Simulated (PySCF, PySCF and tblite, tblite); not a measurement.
# C9H12O: conformers and averaged spectra

Which conformers does C9H12O (`CCCOc1ccccc1`) populate, and what do their averaged NMR parameters look like?

Programs: PySCF 2.14.0 with density-fitted response routines of our own, and tblite 0.8.0. All values are computed, except where a source is named. Atoms count from 0 throughout.

## (1) The starting structure

22 atoms, charge 0, multiplicity 1; geometry from: MMFF94s geometry.

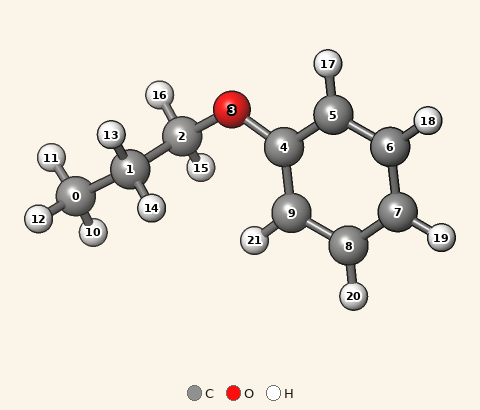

The starting geometry (carbon grey, oxygen red, hydrogen white), atoms numbered.

## (2) GFN2-xTB relaxation, conformer 1

The job: settings as JSON, then the geometry in Å.

```
{"job": {"xc": "GFN2-xTB", "basis": "xTB", "kind": "relax"}, "charge": 0, "multiplicity": 1}
C     -3.506500    -0.297800     0.286800
C     -2.111800    -0.101400     0.813300
C     -1.364600     1.016100     0.101300
O     -0.071400     1.215400     0.640800
C      0.974700     0.504200     0.127800
C      2.223900     0.868700     0.620200
C      3.389900     0.237200     0.173100
C      3.308900    -0.772000    -0.772200
C      2.062200    -1.153300    -1.276900
C      0.891300    -0.513100    -0.825700
H     -3.501100    -0.557600    -0.777000
H     -4.110900     0.614600     0.410400
H     -4.026200    -1.100300     0.837400
H     -2.140000     0.115500     1.893600
H     -1.554600    -1.037000     0.734400
H     -1.354000     0.884000    -0.977200
H     -1.914000     1.961600     0.270200
H      2.299100     1.652000     1.368500
H      4.355700     0.532100     0.581000
H      4.208300    -1.273100    -1.119700
H      1.984300    -1.936400    -2.014200
H     -0.053700    -0.840200    -1.237000
```

Started as:

```sh
$ OMP_NUM_THREADS=1 python ens_run.py task.json out
```

The driver reads the study from task.json and runs its stages one after another.

What it wrote:

```text
step      E/eV     max force
  0    -801.14222    1.115
  1    -801.19101    0.409
  2    -801.20315    0.235
  3    -801.21187    0.171
  4    -801.21461    0.129
  5    -801.21630    0.109
  6    -801.21760    0.073
  7    -801.21835    0.047
  8    -801.21874    0.038
  9    -801.21874    0.038
 10    -801.21889    0.036
 11    -801.21919    0.044
 12    -801.21931    0.039
 13    -801.21958    0.038
 14    -801.21977    0.033
 15    -801.21999    0.036
 16    -801.22023    0.038
 17    -801.22048    0.040
 18    -801.22070    0.037
 19    -801.22089    0.036
 20    -801.22105    0.032
 21    -801.22120    0.025
 22    -801.22134    0.026
 23    -801.22150    0.028
 24    -801.22166    0.027
 25    -801.22178    0.023
 26    -801.22188    0.021
 27    -801.22199    0.026
 28    -801.22212    0.034
 29    -801.22229    0.037
 30    -801.22250    0.030
 31    -801.22276    0.046
 32    -801.22307    0.049
 33    -801.22341    0.048
 34    -801.22375    0.046
 35    -801.22407    0.039
 36    -801.22441    0.049
 37    -801.22472    0.038
 38    -801.22492    0.029
 39    -801.22504    0.020
 40    -801.22513    0.024
 41    -801.22524    0.025
 42    -801.22535    0.024
 43    -801.22543    0.020
 44    -801.22548    0.018
 45    -801.22552    0.018
 46    -801.22556    0.015
 47    -801.22561    0.019
 48    -801.22565    0.022
 49    -801.22571    0.021
 50    -801.22578    0.021
 51    -801.22587    0.026
 52    -801.22597    0.023
 53    -801.22608    0.024
 54    -801.22617    0.024
 55    -801.22625    0.017
 56    -801.22632    0.018
 57    -801.22638    0.019
 58    -801.22646    0.025
 59    -801.22653    0.023
 60    -801.22659    0.021
 61    -801.22664    0.021
 62    -801.22669    0.019
 63    -801.22675    0.018
 64    -801.22680    0.015
 65    -801.22683    0.014
 66    -801.22687    0.017
 67    -801.22691    0.017
 68    -801.22694    0.014
 69    -801.22698    0.010
 70    -801.22700    0.010
 71    -801.22703    0.010
 72    -801.22705    0.012
 73    -801.22707    0.013
 74    -801.22710    0.015
 75    -801.22712    0.013
 76    -801.22715    0.010
 77    -801.22717    0.008
 78    -801.22718    0.007
 79    -801.22719    0.009
 80    -801.22721    0.011
 81    -801.22722    0.010
 82    -801.22724    0.010
 83    -801.22725    0.008
 84    -801.22726    0.009
 85    -801.22728    0.009
 86    -801.22729    0.008
 87    -801.22730    0.008
 88    -801.22732    0.009
 89    -801.22733    0.010
 90    -801.22736    0.014
 91    -801.22740    0.013
 92    -801.22744    0.014
 93    -801.22748    0.016
 94    -801.22753    0.015
 95    -801.22756    0.015
 96    -801.22759    0.012
 97    -801.22760    0.011
 98    -801.22762    0.008
 99    -801.22763    0.008
100    -801.22764    0.006
101    -801.22765    0.006
102    -801.22765    0.005
103    -801.22766    0.006
104    -801.22766    0.006
105    -801.22767    0.005
106    -801.22767    0.004
107    -801.22768    0.004
108    -801.22768    0.004
109    -801.22768    0.003
```

Gain 0.085 eV; displacement 0.13 Å root mean square.

**GFN2-xTB relaxation, conformer 2**

The job: settings as JSON, then the geometry in Å.

```
{"job": {"xc": "GFN2-xTB", "basis": "xTB", "kind": "relax"}, "charge": 0, "multiplicity": 1}
C      3.371600    -0.525200    -0.089500
C      2.572100    -0.411500     1.200900
C      1.221700     0.237800     1.016300
O      0.421200    -0.577600     0.151400
C     -0.839700    -0.148900    -0.131900
C     -1.440900     1.022700     0.327700
C     -2.738500     1.354300    -0.061400
C     -3.443400     0.516700    -0.910100
C     -2.853500    -0.660800    -1.384000
C     -1.562000    -0.984800    -0.992800
H      3.519400     0.464200    -0.533200
H      2.837600    -1.150300    -0.818600
H      4.338100    -0.970500     0.109500
H      2.447100    -1.425300     1.616100
H      3.154000     0.172600     1.938800
H      0.724200     0.338700     2.003700
H      1.347500     1.237500     0.569900
H     -0.919300     1.696500     0.999000
H     -3.200600     2.267300     0.316800
H     -4.457000     0.771000    -1.207800
H     -3.409900    -1.310100    -2.048600
H     -1.100000    -1.894900    -1.364900
```

What it wrote:

```text
step      E/eV     max force
  0    -801.16175    0.903
  1    -801.19299    0.315
  2    -801.20045    0.216
  3    -801.20478    0.125
  4    -801.20597    0.079
  5    -801.20680    0.069
  6    -801.20740    0.066
  7    -801.20783    0.049
  8    -801.20819    0.046
  9    -801.20855    0.050
 10    -801.20889    0.047
 11    -801.20922    0.043
 12    -801.20960    0.054
 13    -801.21001    0.061
 14    -801.21040    0.050
 15    -801.21070    0.048
 16    -801.21096    0.046
 17    -801.21119    0.057
 18    -801.21138    0.040
 19    -801.21150    0.030
 20    -801.21150    0.030
 21    -801.21156    0.022
 22    -801.21167    0.019
 23    -801.21170    0.018
 24    -801.21178    0.024
 25    -801.21187    0.023
 26    -801.21196    0.020
 27    -801.21205    0.020
 28    -801.21212    0.017
 29    -801.21219    0.020
 30    -801.21226    0.018
 31    -801.21232    0.021
 32    -801.21239    0.022
 33    -801.21247    0.024
 34    -801.21257    0.028
 35    -801.21268    0.026
 36    -801.21279    0.027
 37    -801.21291    0.026
 38    -801.21307    0.037
 39    -801.21325    0.040
 40    -801.21339    0.027
 41    -801.21347    0.016
 42    -801.21352    0.014
 43    -801.21357    0.019
 44    -801.21362    0.017
 45    -801.21366    0.010
 46    -801.21368    0.009
 47    -801.21370    0.010
 48    -801.21373    0.010
 49    -801.21374    0.008
 50    -801.21376    0.007
 51    -801.21377    0.006
 52    -801.21378    0.007
 53    -801.21379    0.005
 54    -801.21380    0.006
 55    -801.21380    0.006
 56    -801.21381    0.006
 57    -801.21382    0.006
 58    -801.21382    0.008
 59    -801.21383    0.007
 60    -801.21383    0.006
 61    -801.21384    0.006
 62    -801.21385    0.006
 63    -801.21385    0.006
 64    -801.21386    0.005
 65    -801.21386    0.006
 66    -801.21387    0.005
 67    -801.21388    0.005
 68    -801.21388    0.005
 69    -801.21389    0.006
 70    -801.21390    0.008
 71    -801.21391    0.009
 72    -801.21392    0.009
 73    -801.21393    0.011
 74    -801.21394    0.011
 75    -801.21396    0.010
 76    -801.21397    0.009
 77    -801.21399    0.007
 78    -801.21400    0.007
 79    -801.21401    0.007
 80    -801.21401    0.006
 81    -801.21402    0.005
 82    -801.21402    0.005
 83    -801.21403    0.005
 84    -801.21403    0.005
 85    -801.21404    0.005
 86    -801.21404    0.006
 87    -801.21405    0.006
 88    -801.21405    0.006
 89    -801.21406    0.007
 90    -801.21406    0.007
 91    -801.21407    0.008
 92    -801.21408    0.009
 93    -801.21409    0.007
 94    -801.21410    0.007
 95    -801.21411    0.006
 96    -801.21411    0.005
 97    -801.21412    0.004
```

Relaxing gained 0.052 eV and moved the atoms by 0.07 Å on average (rms).

## (3) GFN2-xTB relaxation, conformer 3

The job: settings as JSON, then the geometry in Å.

```
{"job": {"xc": "GFN2-xTB", "basis": "xTB", "kind": "relax"}, "charge": 0, "multiplicity": 1}
C      3.084000    -0.205500     0.967700
C      2.277300     0.451900    -0.166100
C      1.353800    -0.542500    -0.848800
O      0.410700    -1.110300     0.050200
C     -0.769800    -0.473900     0.305300
C     -1.152600     0.775200    -0.199000
C     -2.392800     1.320200     0.135100
C     -3.258600     0.620100     0.974200
C     -2.886200    -0.632200     1.470900
C     -1.651700    -1.168200     1.138800
H      3.757200     0.522900     1.414400
H      3.666100    -1.045500     0.596200
H      2.410000    -0.571500     1.769200
H      1.717000     1.282100     0.261700
H      2.974000     0.871900    -0.892200
H      0.846600    -0.088800    -1.708400
H      1.941200    -1.365000    -1.249100
H     -0.500300     1.355200    -0.838500
H     -2.682800     2.293800    -0.243300
H     -4.226500     1.040400     1.234800
H     -3.567100    -1.175100     2.124200
H     -1.359900    -2.136200     1.528900
```

What it wrote:

```text
step      E/eV     max force
  0    -801.16182    0.757
  1    -801.18902    0.354
  2    -801.19983    0.228
  3    -801.20608    0.195
  4    -801.20934    0.147
  5    -801.21144    0.096
  6    -801.21268    0.070
  7    -801.21356    0.066
  8    -801.21416    0.054
  9    -801.21455    0.043
 10    -801.21482    0.037
 11    -801.21482    0.037
 12    -801.21494    0.031
 13    -801.21514    0.025
 14    -801.21522    0.026
 15    -801.21543    0.040
 16    -801.21562    0.040
 17    -801.21590    0.043
 18    -801.21620    0.044
 19    -801.21651    0.043
 20    -801.21679    0.045
 21    -801.21708    0.040
 22    -801.21737    0.040
 23    -801.21761    0.030
 24    -801.21777    0.031
 25    -801.21792    0.029
 26    -801.21809    0.029
 27    -801.21829    0.030
 28    -801.21852    0.033
 29    -801.21875    0.041
 30    -801.21901    0.042
 31    -801.21930    0.041
 32    -801.21960    0.033
 33    -801.21991    0.036
 34    -801.22023    0.041
 35    -801.22052    0.038
 36    -801.22078    0.036
 37    -801.22102    0.038
 38    -801.22131    0.038
 39    -801.22161    0.039
 40    -801.22186    0.029
 41    -801.22201    0.020
 42    -801.22210    0.019
 43    -801.22219    0.021
 44    -801.22231    0.028
 45    -801.22243    0.027
 46    -801.22252    0.024
 47    -801.22260    0.023
 48    -801.22269    0.021
 49    -801.22278    0.024
 50    -801.22288    0.021
 51    -801.22299    0.020
 52    -801.22308    0.022
 53    -801.22317    0.023
 54    -801.22324    0.021
 55    -801.22330    0.014
 56    -801.22334    0.016
 57    -801.22338    0.017
 58    -801.22340    0.014
 59    -801.22343    0.011
 60    -801.22345    0.012
 61    -801.22348    0.014
 62    -801.22351    0.016
 63    -801.22354    0.012
 64    -801.22356    0.010
 65    -801.22358    0.011
 66    -801.22361    0.013
 67    -801.22364    0.016
 68    -801.22367    0.013
 69    -801.22370    0.013
 70    -801.22373    0.013
 71    -801.22376    0.013
 72    -801.22379    0.011
 73    -801.22381    0.010
 74    -801.22383    0.012
 75    -801.22386    0.009
 76    -801.22388    0.009
 77    -801.22389    0.010
 78    -801.22392    0.014
 79    -801.22395    0.019
 80    -801.22399    0.016
 81    -801.22403    0.011
 82    -801.22405    0.012
 83    -801.22407    0.013
 84    -801.22410    0.016
 85    -801.22414    0.013
 86    -801.22417    0.011
 87    -801.22418    0.009
 88    -801.22420    0.008
 89    -801.22421    0.010
 90    -801.22423    0.009
 91    -801.22424    0.007
 92    -801.22425    0.006
 93    -801.22426    0.007
 94    -801.22427    0.008
 95    -801.22428    0.007
 96    -801.22429    0.007
 97    -801.22430    0.007
 98    -801.22431    0.009
 99    -801.22433    0.009
100    -801.22434    0.007
101    -801.22435    0.008
102    -801.22437    0.008
103    -801.22438    0.010
104    -801.22440    0.008
105    -801.22441    0.006
106    -801.22442    0.008
107    -801.22443    0.009
108    -801.22445    0.011
109    -801.22447    0.011
110    -801.22448    0.008
111    -801.22450    0.009
112    -801.22451    0.009
113    -801.22452    0.009
114    -801.22454    0.008
115    -801.22455    0.006
116    -801.22455    0.006
117    -801.22456    0.005
118    -801.22456    0.004
119    -801.22457    0.005
120    -801.22457    0.005
121    -801.22457    0.004
```

The energy fell by 0.063 eV, and the atoms moved 0.13 Å (root mean square).

GFN2-xTB relaxation, conformer 4:

The job: settings as JSON, then the geometry in Å.

```
{"job": {"xc": "GFN2-xTB", "basis": "xTB", "kind": "relax"}, "charge": 0, "multiplicity": 1}
C     -3.750800     0.347800    -0.489300
C     -2.697100    -0.432700     0.240100
C     -1.288000     0.129100     0.013800
O     -0.368300    -0.660600     0.731200
C      0.951500    -0.321900     0.664800
C      1.473200     0.745400    -0.076500
C      2.856400     0.992300    -0.073300
C      3.718100     0.174200     0.668200
C      3.197600    -0.898900     1.396300
C      1.813600    -1.138500     1.394600
H     -4.750800    -0.081300    -0.300700
H     -3.586600     0.330200    -1.566900
H     -3.779600     1.395900    -0.149100
H     -2.904300    -0.440800     1.322300
H     -2.722600    -1.478500    -0.063900
H     -1.069600     0.096200    -1.048900
H     -1.259900     1.172800     0.369400
H      0.845300     1.401300    -0.657200
H      3.259600     1.824100    -0.634800
H      4.786800     0.362600     0.671500
H      3.850900    -1.532200     1.973500
H      1.414300    -1.967100     1.963500
```

What it wrote:

```text
step      E/eV     max force
  0    -801.14559    1.153
  1    -801.19699    0.435
  2    -801.20791    0.248
  3    -801.21483    0.150
  4    -801.21624    0.079
  5    -801.21682    0.060
  6    -801.21723    0.039
  7    -801.21723    0.039
  8    -801.21740    0.037
  9    -801.21777    0.047
 10    -801.21806    0.051
 11    -801.21836    0.055
 12    -801.21871    0.054
 13    -801.21901    0.048
 14    -801.21918    0.033
 15    -801.21926    0.015
 16    -801.21931    0.019
 17    -801.21935    0.016
 18    -801.21939    0.015
 19    -801.21942    0.013
 20    -801.21943    0.009
 21    -801.21944    0.009
 22    -801.21945    0.008
 23    -801.21945    0.006
 24    -801.21946    0.006
 25    -801.21947    0.005
 26    -801.21947    0.006
 27    -801.21947    0.006
 28    -801.21948    0.004
```

Relaxing gained 0.074 eV and moved the atoms by 0.02 Å on average (rms).

## (4) DFT optimisation, start 1: PBE0-D3(BJ)/def2-SVP

The job: settings as JSON, then the geometry in Å.

```
{"job": {"kind": "geom", "xc": "PBE0", "basis": "def2-SVP", "d3": "d3bj", "grid": 1, "maxiter": 40}, "charge": 0, "multiplicity": 1}
C     -3.446699    -0.353246     0.332206
C     -2.012114    -0.117545     0.784518
C     -1.391572     1.080660     0.062105
O     -0.075180     1.355388     0.490905
C      0.957872     0.579432     0.058092
C      2.005072     0.422141     0.968554
C      3.116062    -0.324139     0.637798
C      3.207213    -0.928577    -0.606566
C      2.173801    -0.774504    -1.510695
C      1.051630    -0.028206    -1.189282
H     -3.484023    -0.558179    -0.735684
H     -4.059997     0.522062     0.533731
H     -3.874310    -1.202085     0.859363
H     -1.985126     0.075655     1.858570
H     -1.410430    -1.008708     0.594882
H     -1.427624     0.938703    -1.025563
H     -1.953417     1.987577     0.305243
H      1.918287     0.901082     1.931226
H      3.916397    -0.436246     1.354259
H      4.076066    -1.513726    -0.866637
H      2.232469    -1.240644    -2.483681
H      0.265827     0.070882    -1.921851
```

What it wrote:

```text
step      E/eV     max force
  0    -11554.19694   0.7520
  1    -11554.26712   0.1081
  2    -11554.27661   0.1632
  3    -11554.27827   0.2954
  4    -11554.28996   0.1504
  5    -11554.29679   0.1230
  6    -11554.30182   0.1478
  7    -11554.30071   0.2921
  8    -11554.30558   0.0895
  9    -11554.30665   0.0742
 10    -11554.30686   0.1621
 11    -11554.30746   0.1131
 12    -11554.30754   0.0852
 13    -11554.30818   0.0580
 14    -11554.30813   0.0578
 15    -11554.30833   0.0109
```

Run time: 5.5 min. Hardware: 1 thread of Arm Neoverse V2, shared host; peak memory 0.88 GiB.

Gain 0.111 eV; displacement 0.39 Å root mean square.

## (5) DFT optimisation, start 2: PBE0-D3(BJ)/def2-SVP

The job: settings as JSON, then the geometry in Å.

```
{"job": {"kind": "geom", "xc": "PBE0", "basis": "def2-SVP", "d3": "d3bj", "grid": 1, "maxiter": 40}, "charge": 0, "multiplicity": 1}
C      3.346500    -0.487481    -0.104403
C      2.566011    -0.445045     1.203166
C      1.214924     0.243300     1.031428
O      0.414654    -0.568924     0.197722
C     -0.532335     0.016130    -0.583071
C     -0.478737     1.319529    -1.064775
C     -1.508693     1.804941    -1.854673
C     -2.593785     1.010613    -2.172129
C     -2.649124    -0.288856    -1.691188
C     -1.630560    -0.784083    -0.905221
H      3.567469     0.520052    -0.450688
H      2.762372    -0.995433    -0.866974
H      4.284480    -1.020321     0.030140
H      2.390767    -1.461410     1.558537
H      3.134410     0.092783     1.964103
H      0.730973     0.370662     2.010505
H      1.354247     1.233954     0.576008
H      0.354660     1.964119    -0.832043
H     -1.454686     2.819191    -2.223065
H     -3.390913     1.398009    -2.788340
H     -3.492299    -0.919596    -1.931356
H     -1.657391    -1.792486    -0.522707
```

What it wrote:

```text
step      E/eV     max force
  0    -11554.18486   0.8950
  1    -11554.25968   0.1673
  2    -11554.26939   0.1708
  3    -11554.28083   0.2003
  4    -11554.29386   0.4059
  5    -11554.30977   0.2789
  6    -11554.31430   0.3692
  7    -11554.32963   0.2224
  8    -11554.20615   0.9793
  9    -11554.33946   0.2156
 10    -11554.34743   0.2021
 11    -11554.35523   0.1978
 12    -11554.35439   0.3533
 13    -11554.36130   0.1556
 14    -11554.35253   0.3309
 15    -11554.36487   0.1450
 16    -11554.36530   0.1700
 17    -11554.36694   0.0693
 18    -11554.36667   0.1218
 19    -11554.36787   0.0533
 20    -11554.36786   0.0718
 21    -11554.36868   0.0411
 22    -11554.36875   0.0560
 23    -11554.36909   0.0377
 24    -11554.36927   0.0465
 25    -11554.36938   0.0136
```

Run time: 8.7 min. Hardware: 1 thread of Arm Neoverse V2, shared host; peak memory 0.89 GiB.

The energy fell by 0.185 eV, and the atoms moved 0.67 Å (root mean square).

## (6) DFT optimisation, start 3: PBE0-D3(BJ)/def2-SVP

The job: settings as JSON, then the geometry in Å.

```
{"job": {"kind": "geom", "xc": "PBE0", "basis": "def2-SVP", "d3": "d3bj", "grid": 1, "maxiter": 40}, "charge": 0, "multiplicity": 1}
C      2.987599    -0.196341     1.000484
C      2.194715     0.463037    -0.121025
C      1.360350    -0.565604    -0.889509
O      0.375276    -1.180586    -0.087039
C     -0.760724    -0.502262     0.236148
C     -1.423727     0.409251    -0.578670
C     -2.589154     1.012133    -0.133911
C     -3.105888     0.724412     1.114861
C     -2.447605    -0.184635     1.928766
C     -1.287874    -0.792109     1.496636
H      3.528370     0.550678     1.576349
H      3.704089    -0.907131     0.594477
H      2.314895    -0.729980     1.667621
H      1.533037     1.221458     0.301814
H      2.871427     0.953568    -0.823253
H      0.909073    -0.113255    -1.781575
H      2.001910    -1.391260    -1.211384
H     -1.051293     0.657169    -1.560536
H     -3.093969     1.717154    -0.778546
H     -4.012833     1.202292     1.452634
H     -2.841531    -0.420653     2.906343
H     -0.764084    -1.503390     2.116114
```

What it wrote:

```text
step      E/eV     max force
  0    -11554.20923   0.9469
  1    -11554.28185   0.1316
  2    -11554.29005   0.1438
  3    -11554.29437   0.2446
  4    -11554.30417   0.1509
  5    -11554.31239   0.1846
  6    -11554.31677   0.2572
  7    -11554.31911   0.2062
  8    -11554.31984   0.2579
  9    -11554.31758   0.3610
 10    -11554.32291   0.1106
 11    -11554.32261   0.1861
 12    -11554.32464   0.0459
 13    -11554.32518   0.0604
 14    -11554.32570   0.0457
 15    -11554.32616   0.0176
```

Run time: 5.4 min. Hardware: 1 thread of Arm Neoverse V2, shared host; peak memory 0.9 GiB.

The energy fell by 0.117 eV, and the atoms moved 0.39 Å (root mean square).

(Continued in part 2 of 4.)
